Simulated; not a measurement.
**A GaN/AlN heterostructure: alignment and tunnelling**

Wanted: offsets, T(E) and decay with thickness for GaN/AlN. The lead is GaN zinc blende(111) and the layer set into it AlN zinc blende(111), on a common net of side 3.164 Å (-1.7 % and +1.7 % against typed lattice constants near PBE's). Layer spacings come from each crystal relaxed along the normal on that net, and the joins take bond lengths estimated from both crystals. The first steps treat the bulk crystals alone. r2SCAN has lattice constants of its own, so the true strain differs. A measured valence offset exists (0.60 eV, GaN higher) and is compared at the end.

Program: an electronic-structure code. Level of theory: r2SCAN DFT, plane waves, PAW files, in the first sound run; inputs show where later runs differ. Results are calculated unless marked as measured.

**1. The structure**

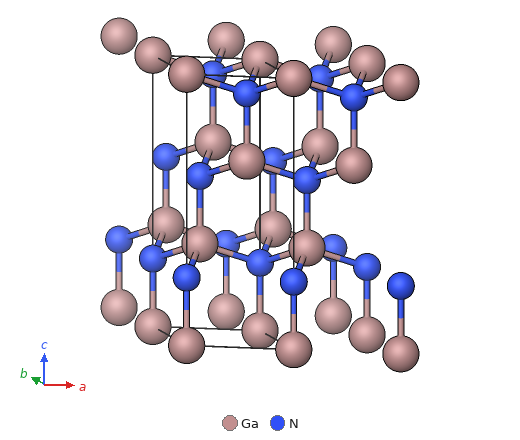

The cell as given, slightly off an axis (gallium pink, nitrogen blue). 2×2×1 cells are drawn. Bonds to atoms that aren't drawn are left out. Some periodic images of atoms are drawn too.

Coordinates:

```cif
data_structure
_symmetry_space_group_name_H-M 'R3m:H'
_symmetry_Int_Tables_number 160
_cell_length_a 3.1640
_cell_length_b 3.1640
_cell_length_c 7.9723
_cell_angle_alpha 90.000
_cell_angle_beta 90.000
_cell_angle_gamma 120.000
_cell_volume 69.12
loop_
_atom_site_label
_atom_site_type_symbol
_atom_site_symmetry_multiplicity
_atom_site_Wyckoff_symbol
_atom_site_fract_x
_atom_site_fract_y
_atom_site_fract_z
_atom_site_occupancy
Ga1 Ga 3 a 0.00000 0.00000 0.00000 1
N1 N 3 a 0.66667 0.33333 0.08333 1
```

**2. Relaxing along the normal, strain -0.0166, crystal GaN zinc blende(111)**

The crystal is held to the common net and relaxed along the normal.

The input, input.yaml:

```yaml
crystal:
  lattice:
    - [3.164, 0.0, 0.0]
    - [-1.582, 2.7401043776, 0.0]
    - [0.0, 0.0, 7.9722831142]
  atoms:
    - { symbol: Ga, position: [0.0, 0.0, 0.0] }
    - { symbol: "N", position: [0.0, 0.0, 0.25] }
    - { symbol: Ga, position: [0.3333333333, 0.6666666667, 0.3333333333] }
    - { symbol: "N", position: [0.3333333333, 0.6666666667, 0.5833333333] }
    - { symbol: Ga, position: [0.6666666667, 0.3333333333, 0.6666666667] }
    - { symbol: "N", position: [0.6666666667, 0.3333333333, 0.9166666667] }
kpoints:
  mp_grid: { grid: [8, 8, 4] }
scf:
  occupations: { method: fixed }
  max_iter: 120
hamiltonian:
  xc: r2scan
output: {}
relax:
  f_tol: 0.01
  max_steps: 40
  cell: { fix: [a, b, angles] }
```

Run with:

```
$ dft run input.yaml --threads 4 --pin off --max-ram 16384MiB --backend cpu --events-out ev --progress --plain --runs-dir out
```

Numbers of over 12 decimals in the logs are rounded to 6 here.

Output:

```text
Engine: dft, aarch64-unknown-linux-gnu
Pseudopotentials: kind: paw
Pseudopotential: Ga, paw, valence charge 13, recommended cutoff 500 eV (meta_gga), Ga.paw
Pseudopotential: N, paw, valence charge 5, recommended cutoff 500 eV (meta_gga), N.paw
Functional definition: r2SCAN
  parameter k0 = 0.174
  parameter k1 = 0.065
  parameter a1 = 4.9479
  exchange = r2scan_x(k0 = k0, k1 = k1, a1 = a1)
  correlation = r2scan_c
Crystal: 6 atoms, lattice volume = 69.117 Å³
Basis set: ecut = 500 eV, 1757 PW (Γ), exchange–correlation on 96×96×240 points (64 copies of the dense FFT grid, shifted against one another)
Bands: 33, of which v1, the nominal top of the filled ones, is band 27 counted from 1 (26 counted from 0)
Symmetry: 18 space group operations
Space group: R3m (ITA 160), of the structure as read, at distance tolerance 4.1e-5 Å
k-points: 35 of 256 (time reversal used)
Non-local potential: Ga, projectors of the file, l = 0: 2, l = 1: 2, l = 2: 3, l = 3: 1
Non-local potential: N, projectors of the file, l = 0: 2, l = 1: 2, l = 2: 1
PAW form: soft (Blöchl's): semilocal exchange-correlation on the pseudo side does not see the compensation charge
PAW frozen core: Ga, regenerated for the run's functional (the file was generated under x = pbe(κ = 0.804, μ = 0.219515), c = pbe(β = 0.066725))
PAW frozen core: N, regenerated for the run's functional (the file was generated under x = pbe(κ = 0.804, μ = 0.219515), c = pbe(β = 0.066725))
PAW one-centre angular grid: Ga, 590 points (default); XC on 160 Gauss nodes
PAW one-centre angular grid: N, 302 points (default); XC on 160 Gauss nodes
Initial density: superposition of atomic densities (neutral atoms: chi_scale 0, normalization atom), corrected by the library's trained network
Initial wavefunctions: pseudopotential atomic-orbital guess
Functional: x = r2scan, c = r2scan; τ floored in thin density (d = 2e-4 eV/Å³)
SCF iter   1: F=—  HF=-12528.977430 eV  |F-HF|=—  |Δ(HF+E_count)|=         —  Δρ=1.23e-2  dr2=4.00e-2  dr2_τ=2.75e-1  ethr=1.77e-3  ⟨swp⟩=4.9  Hψ=3887  notcnv=0  defer=131
preconditioner: auto → Resta (q_TF=auto, 2.618 Å⁻¹)  ε∞=4.5  [insulator: Δε(μ)=1.992 eV  Ē_g=17.497 eV  n_scr=24 (ndim 8)  ℏωp=32.8 eV  f_vac=0.001  ε∞_Penn≈4.5]
SCF iter   2: F=—  HF=-12529.069280 eV  |F-HF|=—  |Δ(HF+E_count)|=   9.19e-2  Δρ=5.77e-3  dr2=1.44e-2  dr2_τ=4.42e-4  ethr=7.41e-5  ⟨swp⟩=3.0  Hψ=2534  notcnv=0  defer=136
SCF iter   3: F=—  HF=-12529.068629 eV  |F-HF|=—  |Δ(HF+E_count)|=   6.51e-4  Δρ=3.65e-3  dr2=3.97e-3  dr2_τ=1.36e-4  ethr=2.66e-5  ⟨swp⟩=3.0  Hψ=2036  notcnv=0  defer=101
automatic band count: iteration 3 solves 32 bands in place of 33: the levels show a gap, and the empty bands left out lie too high to hold charge; the band table lists the bands solved (type scf.n_extra_bands for more)
SCF iter   4: F=—  HF=-12529.068689 eV  |F-HF|=—  |Δ(HF+E_count)|=   5.95e-5  Δρ=2.93e-4  dr2=3.71e-5  dr2_τ=1.42e-5  ethr=7.36e-6  ⟨swp⟩=2.8  Hψ=1946  notcnv=0  defer=101
SCF iter   5: F=—  HF=-12529.068719 eV  |F-HF|=—  |Δ(HF+E_count)|=   3.01e-5  Δρ=1.36e-4  dr2=7.61e-6  dr2_τ=6.78e-7  ethr=6.86e-8  ⟨swp⟩=2.1  Hψ=1851  notcnv=0  defer=32
SCF iter   6: F=—  HF=-12529.068725 eV  |F-HF|=—  |Δ(HF+E_count)|=   6.35e-6  Δρ=4.20e-5  dr2=1.32e-6  dr2_τ=6.21e-8  ethr=1.41e-8  ⟨swp⟩=3.0  Hψ=2054  notcnv=0  defer=41
SCF iter   7: F=—  HF=-12529.068725 eV  |F-HF|=—  |Δ(HF+E_count)|=   7.25e-8  Δρ=2.20e-5  dr2=3.31e-7  dr2_τ=2.01e-8  ethr=2.44e-9  ⟨swp⟩=2.2  Hψ=2033  notcnv=0  defer=41
SCF iter   8: F=-12529.068725 eV  HF=-12529.068725 eV  |F-HF|=3.79e-8  |Δ(HF+E_count)|=   5.19e-8  Δρ=9.86e-6  dr2=6.62e-8  dr2_τ=9.81e-10  ethr=1.85e-10  ⟨swp⟩=4.0  Hψ=3464  notcnv=0
SCF 1 converged in 8 iterations: F = -12529.068725 eV  dr2 = 6.62e-8
  greatest PAW one-centre occupation: 0.995 electrons in one spin orbital (limit 2), on the Ga atom at site 4 (counted from 0), in its partial waves of l = 2
relax step   1: F+E_penalty+E_count = -12529.06872518 eV  Δ(F+E_penalty+E_count) = +0.000e0 eV  max|allowed force component| = 2.164e-1 eV/Å  Δτ_max = 0.0000 Å  P = -2.204 GPa  Ω = 69.117 Å³  fix = [a, b, alpha, beta, gamma]  reactions: a +1.330, b +1.330 GPa  (8 SCF iters, dr2 threshold 1.00e-7 eV, accepted)
Crystal: 6 atoms, lattice volume = 67.985 Å³
Basis set: ecut = 500 eV, 1709 PW (Γ), exchange–correlation on 96×96×240 points (64 copies of the dense FFT grid, shifted against one another)
Initial density: handed on by an earlier stage of this run
Initial wavefunctions: those handed on with the density
iter 1 solved again at ethr=1.00e-5 eV; its pass at ethr=3.10e-3 eV (dr2=5.43e-3 eV) is discarded
SCF iter   1: F=—  HF=-12529.099258 eV  |F-HF|=—  |Δ(HF+E_count)|=         —  Δρ=3.13e-3  dr2=5.56e-3  dr2_τ=7.11e-3  ethr=1.00e-5  ⟨swp⟩=2.0  Hψ=5676  notcnv=0  defer=65
automatic band count: iteration 1 solves 31 bands in place of 33: the levels show a gap, and the empty bands left out lie too high to hold charge; the band table lists the bands solved (type scf.n_extra_bands for more)
preconditioner: auto → Resta (q_TF=auto, 2.626 Å⁻¹)  ε∞=4.9  [insulator: Δε(μ)=2.189 eV  Ē_g=16.727 eV  n_scr=24 (ndim 8)  ℏωp=33.1 eV  f_vac=0.001  ε∞_Penn≈4.9]
SCF iter   2: F=—  HF=-12529.107405 eV  |F-HF|=—  |Δ(HF+E_count)|=   8.15e-3  Δρ=1.60e-3  dr2=1.50e-3  dr2_τ=3.98e-5  ethr=1.00e-5  ⟨swp⟩=3.0  Hψ=2178  notcnv=0  defer=66
SCF iter   3: F=—  HF=-12529.107256 eV  |F-HF|=—  |Δ(HF+E_count)|=   1.50e-4  Δρ=5.48e-4  dr2=1.59e-4  dr2_τ=1.17e-5  ethr=2.78e-6  ⟨swp⟩=2.0  Hψ=1702  notcnv=0  defer=66
SCF iter   4: F=—  HF=-12529.107246 eV  |F-HF|=—  |Δ(HF+E_count)|=   9.61e-6  Δρ=2.27e-4  dr2=3.41e-5  dr2_τ=3.56e-6  ethr=2.94e-7  ⟨swp⟩=2.0  Hψ=2038  notcnv=0  defer=53
SCF iter   5: F=—  HF=-12529.107237 eV  |F-HF|=—  |Δ(HF+E_count)|=   8.52e-6  Δρ=1.19e-4  dr2=1.28e-5  dr2_τ=1.59e-7  ethr=6.31e-8  ⟨swp⟩=2.0  Hψ=1665  notcnv=0  defer=28
SCF iter   6: F=—  HF=-12529.107236 eV  |F-HF|=—  |Δ(HF+E_count)|=   1.60e-6  Δρ=2.84e-5  dr2=6.80e-7  dr2_τ=1.73e-8  ethr=2.37e-8  ⟨swp⟩=2.0  Hψ=1396  notcnv=0  defer=28
SCF iter   7: F=-12529.107236 eV  HF=-12529.107236 eV  |F-HF|=1.71e-9  |Δ(HF+E_count)|=   1.37e-7  Δρ=5.32e-6  dr2=2.00e-8  dr2_τ=4.26e-10  ethr=1.11e-9  ⟨swp⟩=4.0  Hψ=4060  notcnv=0
SCF 2 converged in 7 iterations: F = -12529.107236 eV  dr2 = 2.00e-8
relax step   2: F+E_penalty+E_count = -12529.10723602 eV  Δ(F+E_penalty+E_count) = -3.851e-2 eV  max|allowed force component| = 2.057e-1 eV/Å  Δτ_max = 0.0041 Å  P = +0.851 GPa  Ω = 67.985 Å³  energy of the carried Pulay correction = +6.965e-4 eV  fix = [a, b, alpha, beta, gamma]  reactions: a +2.669, b +2.669 GPa  (7 SCF iters, dr2 threshold 6.00e-7 eV, accepted)
Crystal: 6 atoms, lattice volume = 67.627 Å³
Basis set: ecut = 500 eV, 1697 PW (Γ), exchange–correlation on 96×96×240 points (64 copies of the dense FFT grid, shifted against one another)
iter 1 solved again at ethr=1.25e-6 eV; its pass at ethr=3.10e-3 eV (dr2=6.76e-4 eV) is discarded
SCF iter   1: F=—  HF=-12529.112081 eV  |F-HF|=—  |Δ(HF+E_count)|=         —  Δρ=1.05e-3  dr2=7.06e-4  dr2_τ=1.43e-3  ethr=1.25e-6  ⟨swp⟩=2.0  Hψ=4641  notcnv=0  defer=63
automatic band count: iteration 1 solves 31 bands in place of 33: the levels show a gap, and the empty bands left out lie too high to hold charge; the band table lists the bands solved (type scf.n_extra_bands for more)
preconditioner: auto → Resta (q_TF=auto, 2.628 Å⁻¹)  ε∞=4.9  [insulator: Δε(μ)=2.225 eV  Ē_g=16.757 eV  n_scr=24 (ndim 8)  ℏωp=33.2 eV  f_vac=0.001  ε∞_Penn≈4.9]
SCF iter   2: F=—  HF=-12529.113074 eV  |F-HF|=—  |Δ(HF+E_count)|=   9.93e-4  Δρ=5.55e-4  dr2=1.90e-4  dr2_τ=4.65e-6  ethr=1.25e-6  ⟨swp⟩=2.0  Hψ=2104  notcnv=0  defer=66
SCF iter   3: F=—  HF=-12529.113039 eV  |F-HF|=—  |Δ(HF+E_count)|=   3.45e-5  Δρ=1.88e-4  dr2=1.78e-5  dr2_τ=1.53e-6  ethr=3.52e-7  ⟨swp⟩=2.4  Hψ=2005  notcnv=0  defer=55
SCF iter   4: F=—  HF=-12529.113037 eV  |F-HF|=—  |Δ(HF+E_count)|=   1.93e-6  Δρ=7.01e-5  dr2=2.79e-6  dr2_τ=3.61e-7  ethr=3.30e-8  ⟨swp⟩=2.0  Hψ=1988  notcnv=0  defer=32
SCF iter   5: F=—  HF=-12529.113037 eV  |F-HF|=—  |Δ(HF+E_count)|=   4.45e-7  Δρ=3.06e-5  dr2=8.21e-7  dr2_τ=8.96e-9  ethr=1.11e-9  ⟨swp⟩=4.7  Hψ=4239  notcnv=0
SCF iter   6: F=-12529.113037 eV  HF=-12529.113037 eV  |F-HF|=1.13e-8  |Δ(HF+E_count)|=   9.13e-8  Δρ=1.02e-5  dr2=6.28e-8  dr2_τ=4.54e-9  ethr=1.11e-9  ⟨swp⟩=4.0  Hψ=4059  notcnv=0
SCF 3 converged in 6 iterations: F = -12529.113037 eV  dr2 = 6.28e-8
relax step   3: F+E_penalty+E_count = -12529.11303697 eV  Δ(F+E_penalty+E_count) = -5.801e-3 eV  max|allowed force component| = 1.027e-1 eV/Å  Δτ_max = 0.0025 Å  P = +1.857 GPa  Ω = 67.627 Å³  energy of the carried Pulay correction = +9.196e-4 eV  fix = [a, b, alpha, beta, gamma]  reactions: a +2.841, b +2.841 GPa  (6 SCF iters, dr2 threshold 6.00e-7 eV, accepted)
[...]
relax step   4: F+E_penalty+E_count = -12529.11433335 eV  Δ(F+E_penalty+E_count) = -1.296e-3 eV  max|allowed force component| = 1.407e-3 eV/Å  Δτ_max = 0.0044 Å  P = +1.635 GPa  Ω = 67.693 Å³  energy of the carried Pulay correction = +8.784e-4 eV  fix = [a, b, alpha, beta, gamma]  reactions: a +2.450, b +2.450 GPa  (5 SCF iters, dr2 threshold 6.00e-7 eV, accepted)
Initial wavefunctions: pseudopotential atomic-orbital guess (no wavefunctions were taken with the density)
iter 1 solved again at ethr=1.75e-8 eV; its pass at ethr=3.10e-3 eV (dr2=9.47e-6 eV) is discarded
SCF iter   1: F=—  HF=-12529.113517 eV  |F-HF|=—  |Δ(HF+E_count)|=         —  Δρ=6.25e-5  dr2=8.07e-7  dr2_τ=7.12e-7  ethr=1.75e-8  ⟨swp⟩=3.1  Hψ=7100  notcnv=0  defer=137
preconditioner: auto → Resta (q_TF=auto, 2.627 Å⁻¹)  ε∞=4.6  [insulator: Δε(μ)=2.205 eV  Ē_g=17.537 eV  n_scr=24 (ndim 8)  ℏωp=33.2 eV  f_vac=0.001  ε∞_Penn≈4.6]
SCF iter   2: F=—  HF=-12529.113516 eV  |F-HF|=—  |Δ(HF+E_count)|=   9.71e-7  Δρ=3.37e-5  dr2=2.58e-7  dr2_τ=4.07e-8  ethr=1.49e-9  ⟨swp⟩=2.2  Hψ=1758  notcnv=0  defer=56
SCF iter   3: F=—  HF=-12529.113516 eV  |F-HF|=—  |Δ(HF+E_count)|=   1.43e-7  Δρ=3.69e-6  dr2=5.94e-9  dr2_τ=4.47e-10  ethr=4.78e-10  ⟨swp⟩=2.0  Hψ=1665  notcnv=0  defer=56
SCF iter   4: F=—  HF=-12529.113516 eV  |F-HF|=—  |Δ(HF+E_count)|=   3.26e-9  Δρ=1.60e-6  dr2=7.45e-10  dr2_τ=1.55e-11  ethr=1.10e-11  ⟨swp⟩=2.0  Hψ=2050  notcnv=0  defer=56
SCF iter   5: F=—  HF=-12529.113516 eV  |F-HF|=—  |Δ(HF+E_count)|=  8.00e-11  Δρ=4.47e-7  dr2=1.26e-10  dr2_τ=4.39e-12  ethr=1.38e-12  ⟨swp⟩=2.0  Hψ=2048  notcnv=0  defer=56
SCF iter   6: F=-12529.113516 eV  HF=-12529.113516 eV  |F-HF|=3.64e-12  |Δ(HF+E_count)|=  2.18e-11  Δρ=2.34e-7  dr2=3.22e-11  dr2_τ=2.36e-12  ethr=1.00e-12  ⟨swp⟩=4.0  Hψ=4124  notcnv=0
SCF 5 converged in 6 iterations: F = -12529.113516 eV  dr2 = 3.22e-11
relax step   5: F+E_penalty+E_count = -12529.11351599 eV  Δ(F+E_penalty+E_count) = +8.174e-4 eV  max|allowed force component| = 1.375e-3 eV/Å  Δτ_max = 0.0000 Å  P = +1.631 GPa  Ω = 67.693 Å³  fix = [a, b, alpha, beta, gamma]  reactions: a +2.448, b +2.448 GPa  stress off target by 4.01e-3 GPa on what of the cell is left free  SCF on the basis re-selected at this cell (its energy is not comparable with the rows above)  (6 SCF iters)
basis re-selected at this cell: Δ(F+E_penalty+E_count) = +8.174e-4 eV, ΔP = -0.004 GPa vs the last step (what re-selecting the basis moved, of the pressure what is left beyond the Pulay correction that the steps carried, after the strain that the cell walked since its last selection, with what the two solves' SCF thresholds leave and, on support functions, any second-order correction that the steps lacked; it is no m [...]
SCF converged after 6 iterations
Free energy (F): -12529.113516 eV
Harris-Foulkes:  -12529.113516 eV  (|F-HF|=3.64e-12)
Internal energy: -12529.113516 eV  (E = F + TS)
E sigma→0 (E₀):  -12529.113516 eV
Fermi energy:    9.608734 eV
--- Per-component energies (eV) ---
  E_band       = -39.079560
  E_kinetic    = 742.307580
  E_local      = -5826.233203  (includes V_loc(G=0)·N_el)
  E_nonlocal   = 1429.188935
  E_hartree    = 2689.913601
  E_xc         = -365.726380
  E_vxc        = -431.485495  (∫ρ·V_xc dr)
  E_paw        = -6411.561128  (= ΣΔE_a)
  E_vpaw       = -1356.257561  (= ΣTr[D̂ρ^β])
  E_aug_tail   = -0.000056  (compensation charges beyond the density's cutoff)
  E_vtau       = 23.572861  (kinetic-family band-sum trace: ∫τ·v_τ [+ j·A + Jᵃ·Aᵃ] dr)
  E_ewald      = -4784.954962
  E_core_change = -2.047903  (= ΣΔE_core)
  E_smearing   = -0.000000  (= −TS)
  E_closure    = 0.000000  (closes the sum)
  Σ components = -12529.113516   (vs F -12529.113516, Δ=0.00e0)
--- Forces (eV/Å), atoms counted from 1 ---
  atom   1  Ga    -0.00000000     0.00000000     0.00137889
  atom   2  N      0.00000000    -0.00000000    -0.00137096
  atom   3  Ga     0.00000000     0.00000000     0.00137889
  atom   4  N      0.00000000    -0.00000000    -0.00137096
  atom   5  Ga     0.00000000     0.00000000     0.00137889
  atom   6  N      0.00000000    -0.00000000    -0.00137096
  max |Σ_I F_I| component: 2.38e-5 eV/Å
--- Stress (GPa, compression-positive) ---
        2.447948       0.000000      -0.000000
        0.000000       2.447948      -0.000000
       -0.000000      -0.000000      -0.004012
  P = ⅓ Tr σ = 1.6306 GPa (16.306 kbar)
--- Relaxed structure (4 steps of the walk, 4 accepted, 1 SCFs on fresh bases) ---
  F+E_penalty+E_count = -12529.11351599 eV   max|allowed force component| = 1.375e-3 eV/Å   (the final SCF, on the basis selected at the relaxed cell)
  cell:  # Å, volume = 67.6929 Å³
    - [3.164000, 0, 0]
    - [-1.582000, 2.740104, 0]
    - [0, 0, 7.807992]
  atoms:
    - { symbol: Ga, position: [0, 0, 0.000361733] }
    - { symbol: N, position: [0, 0, 0.249638] }
    - { symbol: Ga, position: [0.333333, 0.666667, 0.333695] }
    - { symbol: N, position: [0.333333, 0.666667, 0.582972] }
    - { symbol: Ga, position: [0.666667, 0.333333, 0.667028] }
    - { symbol: N, position: [0.666667, 0.333333, 0.916305] }
```

Elapsed: 13 s, on 4 threads of Arm Neoverse V2, shared host; peak memory 0.51 GiB; 51 s of CPU time.

Relaxation path:

```
step  energy less that of the first step (eV)  largest force component (eV/Å)  pressure (GPa)  volume (Å³)
   1                                   0.0000                          0.2164           -2.20        69.12
   2                                  -0.0385                          0.2057            0.85        67.99
   3                                  -0.0443                          0.1027            1.86        67.63
   4                                  -0.0456                          0.0014            1.64        67.69
  5*                                  -0.0448                          0.0014            1.63        67.69
```

Relaxation steps marked * repeat the geometry before them on a plane-wave basis chosen anew for their cell, so energy and pressure can jump there.

The run keeps the 18 symmetry operations that it works with, so distortions that break them were not tested.

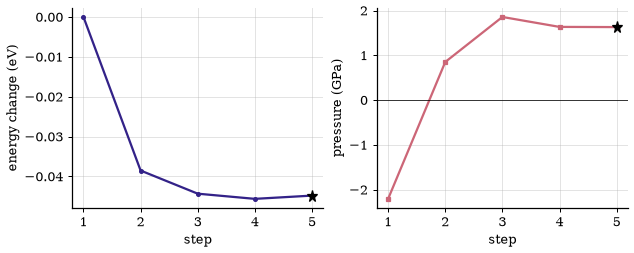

Energy and pressure along the relaxation. Stars mark steps on a basis chosen anew.

```
conventional cell, symmetrised  before  after  change
                         a (Å)   3.164  3.164  +0.0 %
                         b (Å)   3.164  3.164  +0.0 %
                         c (Å)   7.972  7.808  -2.1 %
              volume (Å³/atom)   11.52  11.28  -2.1 %
```

Final coordinates:

```xyz
6
Lattice="3.1640 0.0000 0.0000 -1.5820 2.7401 0.0000 0.0000 0.0000 7.8080" Properties=species:S:1:pos:R:3 pbc="T T T"
Ga    0.0000    0.0000    0.0028
N     0.0000    0.0000    1.9492
Ga    0.0000    1.8267    2.6055
N     0.0000    1.8267    4.5518
Ga    1.5820    0.9134    5.2082
N     1.5820    0.9134    7.1545
```

This step gave:

| Property | Result |
| --- | --- |
| free energy | -12529.1135 eV |
| Fermi energy | 9.609 eV |
| pressure | 1.631 GPa |

The relaxation ends with a largest force component of 0.0014 eV/Å.

**3. Band edges, strain -0.0166, crystal GaN zinc blende(111)**

The band edges of this cell are searched, off the mesh as well.

The input, input.yaml:

```yaml
crystal:
  lattice:
    - [3.164, 0.0, 0.0]
    - [-1.582, 2.7401043776, 0.0]
    - [0.0, 0.0, 7.8079918977]
  atoms:
    - { symbol: Ga, position: [0.0, 0.0, 0.0003617331] }
    - { symbol: "N", position: [0.0, 0.0, 0.2496382669] }
    - { symbol: Ga, position: [0.3333333333, 0.6666666667, 0.3336950664] }
    - { symbol: "N", position: [0.3333333333, 0.6666666667, 0.5829716003] }
    - { symbol: Ga, position: [0.6666666667, 0.3333333333, 0.6670283997] }
    - { symbol: "N", position: [0.6666666667, 0.3333333333, 0.9163049336] }
kpoints:
  mp_grid: { grid: [12, 12, 4] }
  band_path: { path: [VBM, CBM], npoints: 24 }
scf:
  occupations: { method: fixed }
  max_iter: 120
hamiltonian:
  xc: r2scan
output:
  eigenvalues: true
checkpoint:
  write: GaN.run
  compress: false
  write_wavefunctions: false
```

Output:

```text
[...]
Crystal: 6 atoms, lattice volume = 67.693 Å³
Basis set: ecut = 500 eV, 1697 PW (Γ), exchange–correlation on 96×96×240 points (64 copies of the dense FFT grid, shifted against one another)
Bands: 33, of which v1, the nominal top of the filled ones, is band 27 counted from 1 (26 counted from 0)
Symmetry: 18 space group operations
[...]
k-points: 69 of 576 (time reversal used)
[...]
SCF iter   1: F=—  HF=-12529.017136 eV  |F-HF|=—  |Δ(HF+E_count)|=         —  Δρ=1.24e-2  dr2=4.04e-2  dr2_τ=2.93e-1  ethr=1.77e-3  ⟨swp⟩=4.8  Hψ=7634  notcnv=0  defer=259
[...]
SCF iter   8: F=-12529.114108 eV  HF=-12529.114108 eV  |F-HF|=2.27e-8  |Δ(HF+E_count)|=   1.14e-8  Δρ=8.15e-6  dr2=4.19e-8  dr2_τ=9.34e-10  ethr=1.85e-10  ⟨swp⟩=6.9  Hψ=6346  notcnv=0
SCF 1 converged in 8 iterations: F = -12529.114108 eV  dr2 = 4.19e-8
[...]
NSCF: frozen V_eff on 34 k-points
[...]
SCF converged after 8 iterations
Free energy (F): -12529.114108 eV
[...]
Internal energy: -12529.114108 eV  (E = F + TS)
E sigma→0 (E₀):  -12529.114108 eV
Fermi energy:    9.608567 eV
[...]
--- Band table (eV; the first three rows and the last of 69) ---
  k-point 0: bands = [... 23 lower, 8.8360, 9.5585, 9.6086, 9.6086, 11.8134, 14.7339, 14.7339, 18.9934, ... 2 higher]
  k-point 1: bands = [... 23 lower, 9.0747, 9.0747, 9.5318, 9.5318, 12.4637, 14.2732, 14.9104, 19.0473, ... 2 higher]
  k-point 2: bands = [... 23 lower, 9.3309, 9.3309, 9.3309, 9.3309, 13.4697, 13.4697, 14.9478, 19.0897, ... 2 higher]
  k-point 68: bands = [... 23 lower, 5.7393, 7.1069, 7.1069, 7.1069, 16.6521, 16.6521, 16.6521, 17.8633, ... 2 higher]
```

Elapsed: 12 s, on 4 threads; peak memory 0.53 GiB; 46 s of CPU time.

This step gave:

| Item | Value |
| --- | --- |
| free energy | -12529.1141 eV |
| gap on the k-mesh | 2.205 eV |
| gap on path | 2.205 eV, by band count; negative where bands overlap |
| edge places on path | 0, 0 1/A along the path |

Levels at VBM (eV): -5.58, -5.58, -0.77, -0.77, -0.77, -0.77, -0.05, 0.00, 0.00, 2.20, 5.13, 5.13.

The searched edges give 2.20 eV, as on the mesh.

(Part 1 of 6 ends here.)

[Logs are printed without paths, hosts, clocks, repeated set-up lines and the standing remarks that a program may print on its own settings, such as how far it seeks lower states.]

[Hosts, paths, dates, database ids (printed as entryN), source tags and the programs' standing remarks are cut or masked in the printed files.]
